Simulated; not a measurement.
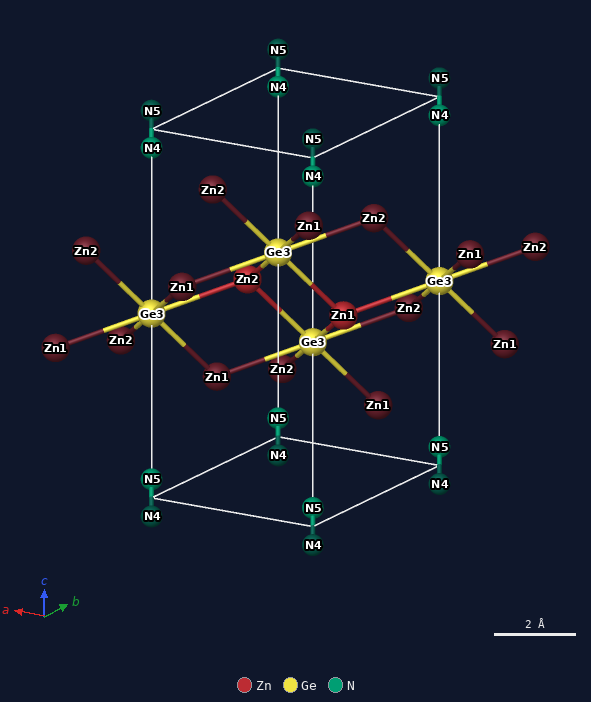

The structure (ball-and-stick view of the cell of the calculation, seen at an oblique angle; neighbours outside the cell are drawn fainter; atoms are numbered from 1 in the order of the input). An atom can appear more than once, as a periodic image. Near neighbours in the periodic cell (some may lie outside the picture): Zn has 3 Ge at 2.54 Å; Ge has 6 Zn at 2.54 Å; N has 1 N at 1.10 Å.

## Single-point calculation of Zn2GeN2

Zn2GeN2 (5 atoms in the cell), computed with DFT, PBE, paw_fr, spin-orbit coupling.

The structure was made by a generator, so it may or may not be a known phase. The run did not end well. Figures and captions count atoms from 1; the log counts them from 0 in places.

The input
```yaml
crystal:
  lattice:
    - [4.239007707, 0.0, 0.0]
    - [-2.1195038535, 3.6710883611, 0.0]
    - [0.0, 0.0, 10.9339834645]
  atoms:
    - { symbol: Zn, position: [0.3333333333, 0.6666666667, 0.4362080498] }
    - { symbol: Zn, position: [0.6666666667, 0.3333333333, 0.5637919502] }
    - { symbol: Ge, position: [0.0, 0.0, 0.5] }
    - { symbol: "N", position: [0.0, 0.0, 0.9495865562] }
    - { symbol: "N", position: [0.0, 0.0, 0.0504134438] }
basis:
  ecutwfc: 420
kpoints:
  mp_grid: { grid: [12, 12, 4] }
hamiltonian:
  xc: pbe
  pseudopotentials: { kind: paw_fr }
scf:
  occupations: { method: gaussian, width: 0.1 }
output:
  forces: true
  eigenvalues: true
  stress: true
magnetization:
  noncollinear: true
  spin_orbit: true
```

Run on 1 thread of Intel Xeon @ 2.50GHz (Skylake/Cascade Lake), 189 GiB of memory available, shared host.

Command:
```bash
dft run input.yaml --threads 1 --pin off --max-ram 2560MiB --backend cpu --events-out ev --progress --plain --runs-dir out
```

Log
```
Engine: dft, x86_64-unknown-linux-gnu
Pseudopotentials: kind: paw_fr
Pseudopotential: Zn, paw_fr, valence charge 12, recommended cutoff 420 eV (normal), Zn.paw#standard-fr
Pseudopotential: Ge, paw_fr, valence charge 14, recommended cutoff 420 eV (normal), Ge.paw#standard-fr
Pseudopotential: N, paw_fr, valence charge 5, recommended cutoff 420 eV (normal), N.paw#standard-fr
Functional definition: PBE
  parameter kappa = 0.804
  parameter beta = 0.06672455060314922
  exchange = pbe_x(kappa = kappa, mu = beta*pi^2/3)
  correlation = pbe_c(beta = beta)
non-collinear run that drives no moment, with spin-orbit: no starting moment large enough to seed its density (crystal.atoms[].spin), no starting occupations that ask for one, no magnetisation constraint and no magnetic field, so the semilocal B_xc is pinned to zero
Crystal: 5 atoms, lattice volume = 170.152 Å³
Basis set: ecut = 420 eV, 3307 PW (Γ), exchange–correlation on 60×60×150 points (8 copies of the dense FFT grid, shifted against one another)
Bands: 58, of which v1, the nominal top of the filled ones, is band 48 counted from 1 (47 counted from 0)
Symmetry: 12 space group operations + 12 with time reversal
Magnetic group: BNS 164.86 (UNI 1316), of the structure as read, at distance tolerance 5.5e-5 Å
k-points: 69 of 576
Projection manifold: j_resolved (fully-relativistic pseudo-atomic orbitals)
Non-local potential: Zn, projectors of the file, l = 0: 2, l = 1: 4, l = 2: 6, l = 3: 2
Non-local potential: Ge, projectors of the file, l = 0: 2, l = 1: 4, l = 2: 6, l = 3: 2
Non-local potential: N, projectors of the file, l = 0: 2, l = 1: 4, l = 2: 2
PAW form: soft (Blöchl's): semilocal exchange-correlation on the pseudo side does not see the compensation charge
PAW one-centre angular grid: Zn, 590 points (default); XC on 64 Gauss nodes
PAW one-centre angular grid: Ge, 590 points (default); XC on 64 Gauss nodes
PAW one-centre angular grid: N, 110 points (default); XC on 64 Gauss nodes
Initial density: superposition of atomic densities (chi_scale 0.1, normalization cell), built separately for each of the 2 bonded fragments (scf.initial_density.interfragment_charge_transfer: auto; true builds it for the cell as a whole; a typed value also counts as a typed key of the start: scf.initial_density.chi_scale says what that changes, if anything)
Initial wavefunctions: pseudopotential atomic-orbital guess
Functional: x = pbe(κ = 0.804, μ = 0.2195149727645171), c = pbe(β = 0.06672455060314922)
SCF iter   1: F=—  HF=-11701.017308 eV  |F-HF|=—  |Δ(HF+E_count)|=         —  Δρ=5.01e-2  dr2=2.71e0  dr2_m=0.00e0 (ungated)  ethr=3.10e-3  |M|=0.00e0 ∫|m|=0.00e0 μB  |m|>n=0.0e0 m-floor=0.0e0 τ_xc=0.0e0  β_m=0.30  ⟨swp⟩=9.6  Hψ=11445  notcnv=0
preconditioner: auto → Resta (q_TF=auto, 2.209 Å⁻¹)  ε∞=3.5  [insulator: Δε(μ)=0.227 eV  Ē_g=12.269 eV  σ=0.100 eV  W_gap=0.82  n_scr=36 (ndim 8)  ℏωp=19.3 eV  f_vac=0.414  D(μ)=0.40/eV (n_scr^D=2)  ε∞_Penn≈3.5]
spin=Noncollinear: Resta preconditioning applied to the charge; magnetization (m_x, m_y, m_z) channels mix plain (no charge-response kernel on spin).
SCF iter   2: F=—  HF=-11700.449895 eV  |F-HF|=—  |Δ(HF+E_count)|=   5.67e-1  Δρ=3.37e-2  dr2=1.18e0  dr2_m=0.00e0 (ungated)  ethr=3.10e-3  |M|=0.00e0 ∫|m|=0.00e0 μB  |m|>n=0.0e0 m-floor=0.0e0 τ_xc=0.0e0  β_m=0.57  ⟨swp⟩=2.0  Hψ=3662  notcnv=0  defer=142
SCF iter   3: F=—  HF=-11700.055175 eV  |F-HF|=—  |Δ(HF+E_count)|=   3.95e-1  Δρ=6.72e-3  dr2=5.32e-2  dr2_m=0.00e0 (ungated)  ethr=2.47e-3  |M|=0.00e0 ∫|m|=0.00e0 μB  |m|>n=0.0e0 m-floor=0.0e0 τ_xc=0.0e0  β_m=0.53  ⟨swp⟩=2.7  Hψ=4011  notcnv=0  defer=178
SCF iter   4: F=—  HF=-11700.038276 eV  |F-HF|=—  |Δ(HF+E_count)|=   1.69e-2  Δρ=3.12e-3  dr2=1.37e-2  dr2_m=0.00e0 (ungated)  ethr=1.11e-4  |M|=0.00e0 ∫|m|=0.00e0 μB  |m|>n=0.0e0 m-floor=0.0e0 τ_xc=0.0e0  β_m=0.64  ⟨swp⟩=2.0  Hψ=3543  notcnv=0  defer=178
SCF iter   5: F=—  HF=-11700.037132 eV  |F-HF|=—  |Δ(HF+E_count)|=   1.14e-3  Δρ=8.73e-4  dr2=2.43e-3  dr2_m=0.00e0 (ungated)  ethr=2.86e-5  |M|=0.00e0 ∫|m|=0.00e0 μB  |m|>n=0.0e0 m-floor=0.0e0 τ_xc=0.0e0  β_m=0.61  ⟨swp⟩=2.0  Hψ=3430  notcnv=0  defer=178
SCF iter   6: F=—  HF=-11700.036725 eV  |F-HF|=—  |Δ(HF+E_count)|=   4.07e-4  Δρ=3.21e-4  dr2=6.77e-4  dr2_m=0.00e0 (ungated)  ethr=5.06e-6  |M|=0.00e0 ∫|m|=0.00e0 μB  |m|>n=0.0e0 m-floor=0.0e0 τ_xc=0.0e0  β_m=0.81  ⟨swp⟩=2.0  Hψ=3607  notcnv=0  defer=178
SCF iter   7: F=—  HF=-11700.036655 eV  |F-HF|=—  |Δ(HF+E_count)|=   6.97e-5  Δρ=1.31e-4  dr2=1.13e-4  dr2_m=0.00e0 (ungated)  ethr=1.41e-6  |M|=0.00e0 ∫|m|=0.00e0 μB  |m|>n=0.0e0 m-floor=0.0e0 τ_xc=0.0e0  β_m=0.90  ⟨swp⟩=2.1  Hψ=2972  notcnv=0  defer=178
SCF iter   8: F=—  HF=-11700.036611 eV  |F-HF|=—  |Δ(HF+E_count)|=   4.49e-5  Δρ=5.04e-5  dr2=1.53e-5  dr2_m=0.00e0 (ungated)  ethr=2.35e-7  |M|=0.00e0 ∫|m|=0.00e0 μB  |m|>n=0.0e0 m-floor=0.0e0 τ_xc=0.0e0  β_m=0.95  ⟨swp⟩=2.0  Hψ=3386  notcnv=0  defer=178
SCF iter   9: F=—  HF=-11700.036481 eV  |F-HF|=—  |Δ(HF+E_count)|=   1.29e-4  Δρ=1.67e-5  dr2=8.57e-7  dr2_m=0.00e0 (ungated)  ethr=3.19e-8  |M|=0.00e0 ∫|m|=0.00e0 μB  |m|>n=0.0e0 m-floor=0.0e0 τ_xc=0.0e0  β_m=0.98  ⟨swp⟩=2.0  Hψ=3117  notcnv=0  defer=178
```

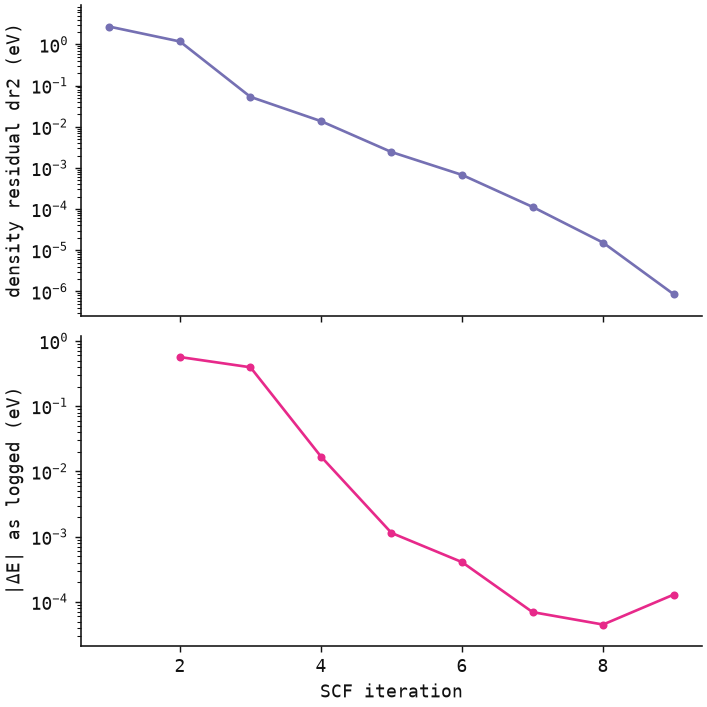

Convergence of the self-consistent field: density residual dr2 and size of the energy change against the SCF iteration. The run ended after 9 iterations.

What the run reported

| quantity | value |
| --- | --- |
| outcome | stopped at the time limit |
| space group (tolerance 0.01 Å) | P-3m1 (164) |
| wall time | 3.3 min |
| peak memory | 1.2 GiB |

Settings chosen away from the usual ones: hamiltonian.pseudopotentials set to {"kind": "paw_fr"}; magnetization set to {"noncollinear": true, "spin_orbit": true}. The run was cut off by its time limit, so the output is incomplete.
